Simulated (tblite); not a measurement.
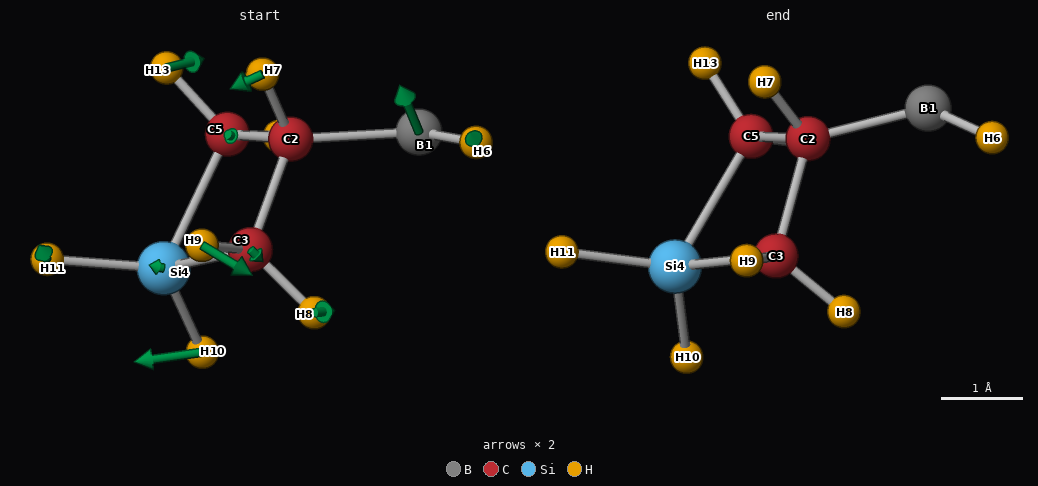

The structure of C3H8BSi (multiplicity 2) before (left) and after (right) a relaxation, at one scale. The green arrows give the displacements, magnified 2 times.

Style: ball-and-stick. Shown from a free direction.

Level of theory: GFN2-xTB geometry optimisation, gas phase in tblite 0.8.0. 

### Summarise the run.

An H atom moves most after the best rigid fit: 0.43 Å. By element the largest moves are H 0.43 Å, B 0.42 Å, C 0.12 Å, Si 0.10 Å. Among the contacts that change: B–C 1.598 → 1.536 Å, C–Si 1.856 → 1.908 Å, C–C 1.530 → 1.569 Å, C–H 1.114 → 1.089 Å. Bond angles that change, for instance: H–Si–H 120.3° → 111.0°, C–B–H 120.5° → 128.9°, Si–C–H 112.0° → 118.6°. Among other motions, torsion angles change about B–C by about 25°. After 86 geometry steps the energy has fallen by 0.373 eV. Cost: 0.36 s on 1 thread of Arm Neoverse V2 (shared host).
